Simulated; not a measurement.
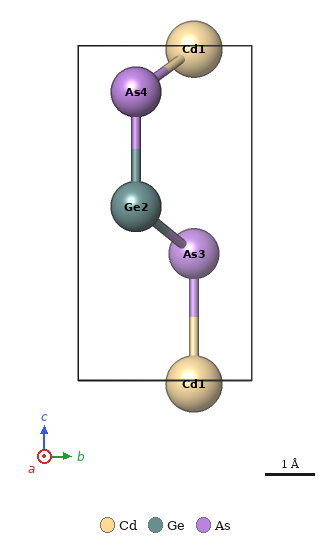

**Figure 1.** The input geometry (ball-and-stick view of the cell of the calculation, along the a axis; atoms are numbered from 1 in the order of the input). An atom can appear more than once, as a periodic image. Near neighbours in the periodic cell (some may lie outside the picture): Cd has 4 As at 2.56 to 2.70 Å; Ge has 4 As at 2.37 to 2.59 Å; As has 1 Cd at 2.70 Å and 3 Ge at 2.59 Å; As has 3 Cd at 2.56 Å and 1 Ge at 2.37 Å.

**Run report: CdGeAs$_{2}$, single-point calculation**

The run: single-point calculation of CdGeAs$_{2}$ (P3m1, 4 atoms in the cell). Method and program: DFT, PBEsol, plane waves, PAW, no spin polarisation.

The structure was built on a prototype by a generator; it need not be a known phase. The geometry comes from this level: r2SCAN. Figures and captions count atoms from 1; the log counts them from 0 in places.

### Log
```
scf.n_extra_bands = 5 over 32 filled bands (N_el = 64.0): the run solves 37 bands
Engine: dft, aarch64-unknown-linux-gnu
Pseudopotentials: kind: paw
Pseudopotential: Cd, paw, valence charge 20, recommended cutoff 420 eV (normal), Cd.paw
Pseudopotential: Ge, paw, valence charge 14, recommended cutoff 420 eV (normal), Ge.paw
Pseudopotential: As, paw, valence charge 15, recommended cutoff 420 eV (normal), As.paw
Functional definition: PBEsol
  exchange = pbesol_x
  correlation = pbesol_c
Crystal: 4 atoms, lattice volume = 103.545 Å³
Basis set: ecut = 420 eV, 1997 PW (Γ), exchange–correlation on 60×60×96 points (8 copies of the dense FFT grid, shifted against one another)
Bands: 37, of which v1, the nominal top of the filled ones, is band 32 counted from 1 (31 counted from 0)
Symmetry: 6 space group operations
Space group: P3m1 (ITA 156), of the structure as read, at distance tolerance 4.7e-5 Å
k-points: 24 of 144 (time reversal used)
Non-local potential: Cd, projectors of the file, l = 0: 3, l = 1: 2, l = 2: 2, l = 3: 1
Non-local potential: Ge, projectors of the file, l = 0: 2, l = 1: 2, l = 2: 3, l = 3: 1
Non-local potential: As, projectors of the file, l = 0: 2, l = 1: 2, l = 2: 3, l = 3: 1
PAW form: soft (Blöchl's): semilocal exchange-correlation on the pseudo side does not see the compensation charge
PAW frozen core: Cd, regenerated for the run's functional, and the local potential with it (the file was generated under x = pbe(κ = 0.804, μ = 0.2195149727645171), c = pbe(β = 0.06672455060314922))
PAW frozen core: Ge, regenerated for the run's functional, and the local potential with it (the file was generated under x = pbe(κ = 0.804, μ = 0.2195149727645171), c = pbe(β = 0.06672455060314922))
PAW frozen core: As, regenerated for the run's functional, and the local potential with it (the file was generated under x = pbe(κ = 0.804, μ = 0.2195149727645171), c = pbe(β = 0.06672455060314922))
PAW one-centre angular grid: Cd, 590 points (default); XC on 64 Gauss nodes
PAW one-centre angular grid: Ge, 590 points (default); XC on 64 Gauss nodes
PAW one-centre angular grid: As, 590 points (default); XC on 64 Gauss nodes
Initial density: superposition of atomic densities (neutral atoms: chi_scale 0, normalization atom), corrected by the library's trained network
Initial wavefunctions: pseudopotential atomic-orbital guess
Functional: x = pbesol(κ = 0.804, μ = 0.12345679012345678), c = pbesol(β = 0.046)
SCF iter   1: F=—  HF=-22063.329151 eV  |F-HF|=—  |Δ(HF+E_count)|=         —  Δρ=3.67e-3  dr2=3.36e-2  ethr=1.77e-3  ⟨swp⟩=6.2  Hψ=3213  notcnv=0
preconditioner: auto → LDOS  [metal: Δε(μ)=0.024 eV  Ē_g=9.524 eV  σ=0.020 eV  W_gap=0.28  n_scr=34 (ndim 8)  ℏωp=18.6 eV  f_vac=0.129  D(μ)=1.84/eV (n_scr^D=8)  β→1.0]
SCF iter   2: F=—  HF=-22063.324068 eV  |F-HF|=—  |Δ(HF+E_count)|=   5.08e-3  Δρ=3.12e-3  dr2=8.07e-3  ethr=5.25e-5  ⟨swp⟩=3.0  Hψ=2036  notcnv=0  defer=10
SCF iter   3: F=—  HF=-22063.321138 eV  |F-HF|=—  |Δ(HF+E_count)|=   2.93e-3  Δρ=9.19e-4  dr2=1.18e-3  ethr=1.26e-5  ⟨swp⟩=2.2  Hψ=1761  notcnv=0  defer=10
SCF iter   4: F=—  HF=-22063.320830 eV  |F-HF|=—  |Δ(HF+E_count)|=   3.09e-4  Δρ=2.32e-4  dr2=1.10e-4  ethr=1.85e-6  ⟨swp⟩=3.0  Hψ=1650  notcnv=0  defer=10
SCF iter   5: F=—  HF=-22063.320840 eV  |F-HF|=—  |Δ(HF+E_count)|=   1.09e-5  Δρ=9.93e-5  dr2=2.12e-5  ethr=1.72e-7  ⟨swp⟩=2.0  Hψ=1493  notcnv=0  defer=10
SCF iter   6: F=—  HF=-22063.320835 eV  |F-HF|=—  |Δ(HF+E_count)|=   5.64e-6  Δρ=2.68e-5  dr2=1.71e-6  ethr=3.31e-8  ⟨swp⟩=2.0  Hψ=1549  notcnv=0  defer=10
SCF iter   7: F=-22063.320834 eV  HF=-22063.320834 eV  |F-HF|=3.36e-8  |Δ(HF+E_count)|=   2.94e-7  Δρ=6.19e-6  dr2=7.97e-8  ethr=1.56e-10  ⟨swp⟩=5.3  Hψ=3972  notcnv=0
SCF 1 converged in 7 iterations: F = -22063.320834 eV  dr2 = 7.97e-8
  greatest PAW one-centre occupation: 1.000 electrons in one spin orbital (limit 2), on the Cd atom at site 0 (counted from 0), in its partial waves of l = 0
```

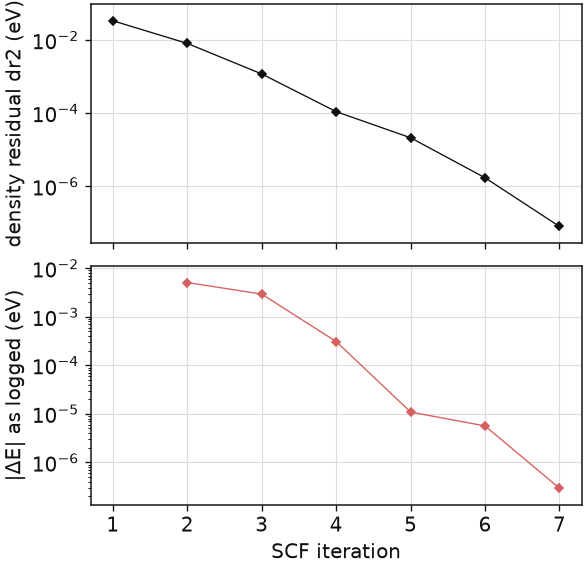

**Figure 2.** Convergence of the self-consistent field: density residual dr2 and size of the energy change against the SCF iteration. The residual falls at every step.

```
SCF converged after 7 iterations
Free energy (F): -22063.320834 eV
Harris-Foulkes:  -22063.320834 eV  (|F-HF|=3.36e-8)
Internal energy: -22063.317563 eV  (E = F + TS)
E sigma→0 (E₀):  -22063.319199 eV
Entropy (-TS):   -0.003271 eV (-0.818 meV/atom)
Fermi energy:    8.322585 eV
--- Per-component energies (eV) ---
  E_band       = -1188.091923
  E_kinetic    = 820.523738
  E_local      = -10238.120734  (includes V_loc(G=0)·N_el)
  E_nonlocal   = -881.782591
  E_hartree    = 4970.649621
  E_xc         = -406.694759
  E_vxc        = -442.802665  (∫ρ·V_xc dr)
  E_paw        = -9576.979433  (= ΣΔE_a)
  E_vpaw       = -387.221257  (= ΣTr[D̂ρ^β])
  E_aug_tail   = 0.000340  (compensation charges beyond the density's cutoff)
  E_ewald      = -6754.106499
  E_core_change = 3.192753  (= ΣΔE_core)
  E_smearing   = -0.003271  (= −TS)
  E_closure    = 0.000000  (closes the sum)
  Σ components = -22063.320834   (vs F -22063.320834, Δ=0.00e0)
--- Forces (eV/Å), atoms counted from 1 ---
  atom   1  Cd     0.00000000    -0.00000000     0.04838672
  atom   2  Ge     0.00000000    -0.00000000    -0.22035914
  atom   3  As     0.00000000     0.00000000    -0.05922446
  atom   4  As     0.00000000     0.00000000     0.23121335
  max |Σ_I F_I| component: 1.65e-5 eV/Å
--- Stress (GPa, compression-positive) ---
       -1.024534       0.000000       0.000000
        0.000000      -1.024534       0.000000
        0.000000       0.000000      -0.489589
  P = ⅓ Tr σ = -0.8462 GPa (-8.462 kbar)
--- Band table (eV; the first three rows and the last of 24) ---
  k-point 0: bands = ["-94.0090", "-55.1021", "-55.0943", "-55.0943", "-27.7488", "-27.7488", "-27.6862", "-27.6862", "-27.6692", "-26.8533", "-26.8190", "-26.8190", "-26.7488", "-26.7488", "-16.8937", "-16.8937", "-16.8736", "-16.8574", "-16.8574", "-4.6509", "-2.8969", "-0.3411", "-0.3411", "-0.0035", "-0.0035", "0.0084", "1.1546", "6.3211", "6.3211", "6.4951", "7.6279", "8.7542", "8.7542", "9.7729", "10.6505", "10.6505", "12.0322"]
  k-point 1: bands = ["-94.0090", "-55.1021", "-55.0943", "-55.0943", "-27.7488", "-27.7488", "-27.6862", "-27.6862", "-27.6692", "-26.8533", "-26.8190", "-26.8190", "-26.7488", "-26.7488", "-16.8937", "-16.8937", "-16.8736", "-16.8574", "-16.8574", "-4.5944", "-3.0103", "-0.3413", "-0.3413", "-0.2781", "-0.0042", "-0.0042", "1.8829", "5.6076", "6.3702", "6.3702", "7.5996", "8.5979", "8.5979", "10.6568", "10.7865", "10.7865", "11.8361"]
  k-point 2: bands = ["-94.0090", "-55.1020", "-55.0943", "-55.0943", "-27.7488", "-27.7488", "-27.6862", "-27.6862", "-27.6692", "-26.8533", "-26.8190", "-26.8190", "-26.7488", "-26.7488", "-16.8937", "-16.8937", "-16.8736", "-16.8574", "-16.8574", "-4.5301", "-3.1312", "-0.4400", "-0.3415", "-0.3415", "-0.0048", "-0.0048", "2.7379", "4.6092", "6.4237", "6.4237", "7.5938", "8.4506", "8.4506", "10.9137", "10.9137", "11.0903", "12.4623"]
  k-point 23: bands = ["-94.0090", "-55.1020", "-55.0947", "-55.0946", "-27.7484", "-27.7482", "-27.6864", "-27.6863", "-27.6687", "-26.8530", "-26.8193", "-26.8190", "-26.7487", "-26.7484", "-16.8947", "-16.8901", "-16.8703", "-16.8591", "-16.8589", "-3.0381", "-2.7305", "-0.6201", "-0.2296", "-0.0551", "-0.0284", "0.0224", "0.9384", "3.4809", "3.8286", "5.5766", "5.6553", "6.9393", "9.4658", "10.3049", "11.7796", "12.6887", "13.1632"]
```

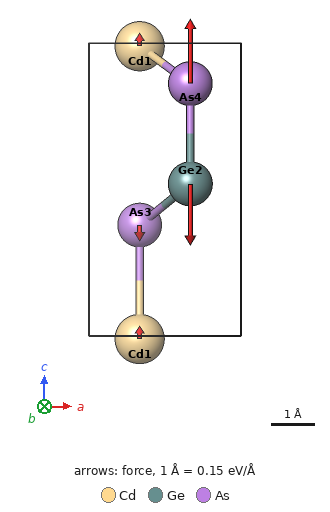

**Figure 3.** Forces on the atoms as red arrows (ball-and-stick view of the cell of the calculation, along the b axis; atoms are numbered from 1 in the order of the input). The largest act on As4 (0.23 eV/Å); Ge2 (0.22 eV/Å). The geometry is not a stationary point of this energy.

This output came from the following input.

### The input
```yaml
crystal:
  lattice:
    - [4.1537123788, 0.0, 0.0]
    - [-2.0768561894, 3.59722044, 0.0]
    - [0.0, 0.0, 6.9298984435]
  atoms:
    - { symbol: Cd, position: [0.3333333333, 0.6666666667, -0.0103728842] }
    - { symbol: Ge, position: [0.6666666667, 0.3333333333, 0.5195865593] }
    - { symbol: As, position: [0.3333333333, 0.6666666667, 0.3788013272] }
    - { symbol: As, position: [0.6666666667, 0.3333333333, 0.8619849977] }
kpoints:
  mp_grid: { grid: [6, 6, 4] }
hamiltonian:
  xc: pbesol
scf:
  occupations: { method: fermi_dirac, width: 0.02 }
  n_extra_bands: 5
output:
  forces: true
  stress: true
  eigenvalues: true
```

Run as:
```bash
dft run input.yaml --threads 4 --pin off --max-ram 3686MiB --backend cpu --events-out ev --progress --plain --runs-dir out
```

### Key numbers

```tsv
quantity	value
outcome	converged
space group (tolerance 0.01 Å)	P3m1 (156)
electrons treated	64
free energy	−22063.3208 eV
Fermi energy	8.323 eV
band gap	none (metallic)
pressure	−0.85 GPa
largest force (length of the vector)	0.231 eV/Å
hardware	4 threads of Arm Neoverse V2, 112 GiB of memory available, shared host
wall time	2.2 s (CPU time 8 s)
peak memory	0.42 GiB
```
